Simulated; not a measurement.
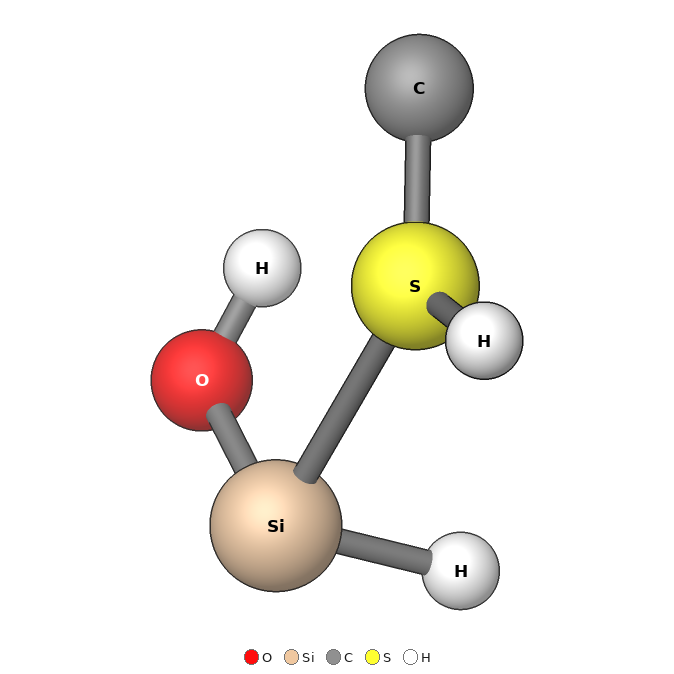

Charge −1, singlet. The computed structure is the end point of a PBE0-D4/def2-TZVPD optimisation. No frequency run is at hand to confirm it as a minimum. Method: RKS PBE0-D4/def2-TZVPPD.

**Give the HOMO energy (Kohn–Sham orbital) at this level.**

−0.81 eV.

**Estimate the dispersion correction.**

−17.4 kJ/mol.

Run time: a run of the PBE0-D4/def2-TZVPPD calculation behind this (7 atoms in its input) needed 8.5 s (wall time) on 2 threads of Intel Xeon Platinum 8259CL. The host was shared, and the program was a development build.
